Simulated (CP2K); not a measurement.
# PM6 run of Si2H3F2 (SMILES F[SiH][SiH2]F)

What is the energy difference between two shapes of Si2H3F2 at PM6? 

The calculation is run with CP2K 2026.2.

1 further run of the same task is left out (it didn't finish).

## 1. The structure to begin with

Si2H3F2 has 7 atoms, charge 0, and is taken as a doublet. As SMILES, `F[SiH][SiH2]F`. The shape is that of a GFN2-xTB optimisation. This is one conformer, not always the lowest.

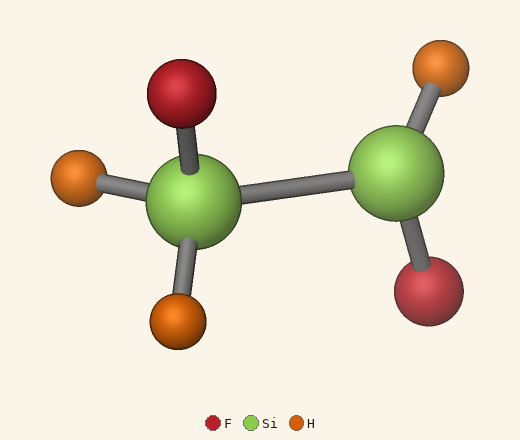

The structure, seen from a chosen angle (fluorine red, silicon green, hydrogen orange).

## 2. The energy at PM6

Input file molecule.xyz:

```xyz
7

F     -0.090430     0.970960    -2.162550
Si     0.857450     0.567440    -0.893140
Si    -0.444270    -0.566150     0.586140
F      0.645340    -1.102850     1.654920
H      1.488310     1.868590    -0.657950
H     -1.443640     0.043480     1.467630
H     -1.012760    -1.781480     0.004950
```

Input file job.inp:

```
&FORCE_EVAL
  METHOD Quickstep
  &DFT
    MULTIPLICITY 2
    UKS T
    &QS
      METHOD PM6
      EPS_DEFAULT 1.0E-10
      &SE
        &COULOMB
          CUTOFF [angstrom] 50
          RC_RANGE [angstrom] 0
        &END COULOMB
        &EXCHANGE
          CUTOFF [angstrom] 50
          RC_RANGE [angstrom] 0
        &END EXCHANGE
      &END SE
    &END QS
    # cluster boundary conditions
    &POISSON
      PERIODIC NONE
      POISSON_SOLVER ANALYTIC
    &END POISSON
    &SCF
      SCF_GUESS ATOMIC
      EPS_SCF 1.0E-07
      MAX_SCF 100
      ADDED_MOS 4
      &DIAGONALIZATION
        ALGORITHM STANDARD
      &END DIAGONALIZATION
      &MIXING
        METHOD DIRECT_P_MIXING
        ALPHA 0.4
      &END MIXING
    &END SCF
    &PRINT
      &MOMENTS
        PERIODIC F
        REFERENCE COM
        MAX_MOMENT 1
      &END MOMENTS
      &MO ON
        ENERGIES T
        OCCUPATION_NUMBERS T
        NDIGITS 6
        &EACH
          QS_SCF 0
        &END EACH
        ADD_LAST NUMERIC
      &END MO
      &HIRSHFELD OFF
      &END HIRSHFELD
    &END PRINT
  &END DFT
  # atoms, cell and kinds
  &SUBSYS
    &CELL
      ABC 14.9 15.7 15.8
      PERIODIC NONE
    &END CELL
    &TOPOLOGY
      COORD_FILE_NAME molecule.xyz
      COORD_FILE_FORMAT XYZ
      &CENTER_COORDINATES
      &END CENTER_COORDINATES
    &END TOPOLOGY
  &END SUBSYS
&END FORCE_EVAL

&GLOBAL
  PROJECT job
  RUN_TYPE ENERGY
  PRINT_LEVEL MEDIUM
&END GLOBAL
```

Command:

```
$ OMP_NUM_THREADS=1 cp2k.psmp -i job.inp -o job.out
```

Log:

```text
CP2K| version string:                                       CP2K version 2026.2
[...]
 GLOBAL| Method name                                                        CP2K
[...]
 GLOBAL| Run type                                                         ENERGY
[...]
                             - Atoms:                                          7
[...]
                             - Spherical basis functions:                     29
[...]
 Number of electrons:                                                         13
[...]
     1 P_Mix/Diag. 0.40E+00    0.0     0.43951016       -37.6914920454 -3.77E+01
[...]
    44 DIIS/Diag.  0.49E-07    0.0     0.00000010       -41.5388664837 -8.53E-14
  *** SCF run converged in    44 steps ***
  Core-core repulsion energy [eV]:                           1100.41890459183060
  Core Hamiltonian energy [eV]:                             -1886.25459104800211
  Two-electron integral energy [eV]:                         -688.98870879400602
  Electronic energy [eV]:                                   -2230.74894544500512
  Total energy [eV]:                                        -1130.33004085317452
  Atomic reference energy [eV]:                              1124.72941164079816
  Heat of formation [kcal/mol]:                              -129.15358807354792
[...]
 SE_DIPOLE| Moment [Debye]          0.08730467      -0.28143231      -0.45983390
 SE_DIPOLE| Derivative [a.u.]       0.00000000       0.00000000       0.00000000
 ENERGY| Total FORCE_EVAL ( QS ) energy [hartree]            -41.538866483662254
[...]
```

Wall time 1 s (1 thread of Intel Xeon 6975P-C (Granite Rapids), shared host); peak memory 0.19 GiB.

## 3. The distorted shape, same level

Input file molecule.xyz:

```xyz
7

F     -0.107407     0.960173    -2.176416
Si     0.857264     0.544403    -0.883163
Si    -0.480785    -0.544934     0.599328
F      0.629734    -1.078964     1.657919
H      1.514781     1.875763    -0.676632
H     -1.417380     0.051138     1.485717
H     -0.988853    -1.815230    -0.005133
```

Input file gas.inp:

```
&GLOBAL
  PROJECT gas
  RUN_TYPE ENERGY
  PRINT_LEVEL MEDIUM
&END GLOBAL
&FORCE_EVAL
  METHOD QS
  &DFT
    CHARGE 0
    MULTIPLICITY 2
    UKS T
    # Quickstep
    &QS
      METHOD PM6
      EPS_DEFAULT 1.0E-10
      &SE
        &COULOMB
          CUTOFF [angstrom] 50
          RC_RANGE [angstrom] 0
        &END COULOMB
        &EXCHANGE
          CUTOFF [angstrom] 50
          RC_RANGE [angstrom] 0
        &END EXCHANGE
      &END SE
    &END QS
    &POISSON
      PERIODIC NONE
      POISSON_SOLVER ANALYTIC
    &END POISSON
    # self-consistent field
    &SCF
      SCF_GUESS ATOMIC
      EPS_SCF 1.0E-07
      MAX_SCF 100
      ADDED_MOS 4
      &DIAGONALIZATION
        ALGORITHM STANDARD
      &END DIAGONALIZATION
      &MIXING
        METHOD DIRECT_P_MIXING
        ALPHA 0.4
      &END MIXING
    &END SCF
    # extra output
    &PRINT
      &MOMENTS
        PERIODIC F
        REFERENCE COM
        MAX_MOMENT 1
      &END MOMENTS
      &MO ON
        ENERGIES T
        OCCUPATION_NUMBERS T
        NDIGITS 6
        &EACH
          QS_SCF 0
        &END EACH
        ADD_LAST NUMERIC
      &END MO
      &HIRSHFELD OFF
      &END HIRSHFELD
    &END PRINT
  &END DFT
  &SUBSYS
    &CELL
      ABC [angstrom] 14.9 15.7 15.8
      PERIODIC NONE
    &END CELL
    &TOPOLOGY
      COORD_FILE_NAME molecule.xyz
      COORD_FILE_FORMAT XYZ
      &CENTER_COORDINATES
      &END CENTER_COORDINATES
    &END TOPOLOGY
  &END SUBSYS
&END FORCE_EVAL
```

Command:

```
$ OMP_NUM_THREADS=1 cp2k.psmp -i gas.inp > gas.out 2>&1
```

Log:

```text
CP2K| version string:                                       CP2K version 2026.2
[...]
 GLOBAL| Method name                                                        CP2K
[...]
 GLOBAL| Run type                                                         ENERGY
[...]
                             - Atoms:                                          7
[...]
                             - Spherical basis functions:                     29
[...]
 Number of electrons:                                                         13
[...]
     1 P_Mix/Diag. 0.40E+00    0.0     0.44064178       -37.7228196859 -3.77E+01
[...]
    36 DIIS/Diag.  0.48E-07    0.0     0.00000009       -41.5363546975 -9.95E-14
  *** SCF run converged in    36 steps ***
  Core-core repulsion energy [eV]:                           1098.32637323916902
  Core Hamiltonian energy [eV]:                             -1887.01657841673182
  Two-electron integral energy [eV]:                         -683.14297299550560
  Electronic energy [eV]:                                   -2228.58806491448468
  Total energy [eV]:                                        -1130.26169167531543
  Atomic reference energy [eV]:                              1124.72941164079816
  Heat of formation [kcal/mol]:                              -127.57741846338101
[...]
 SE_DIPOLE| Moment [Debye]          0.19053532      -0.19842787      -0.66083426
 SE_DIPOLE| Derivative [a.u.]       0.00000000       0.00000000       0.00000000
 ENERGY| Total FORCE_EVAL ( QS ) energy [hartree]            -41.536354697484114
[...]
```

It took 1 s on 1 thread of Intel Xeon 6975P-C (Granite Rapids), shared host; peak memory 0.19 GiB.

## 4. What came out

At PM6:

```
                                           quantity            value
                          first shape: total energy     -41.53887 Eh
                         first shape: dipole moment           0.55 D
    first shape: HOMO energy (highest over α and β)         -6.95 eV
     first shape: LUMO energy (lowest over α and β)         -1.41 eV
                     first shape: heat of formation  -129.2 kcal/mol
                      distorted shape: total energy     -41.53635 Eh
                     distorted shape: dipole moment           0.72 D
distorted shape: HOMO energy (highest over α and β)         -7.00 eV
 distorted shape: LUMO energy (lowest over α and β)         -1.49 eV
                 distorted shape: heat of formation  -127.6 kcal/mol
             energy change with the atoms displaced         0.068 eV
```

What this shows: With the atoms displaced the energy rises by 0.07 eV (1.6 kcal/mol). The first shape isn't relaxed at this level, so the change isn't measured from a minimum.
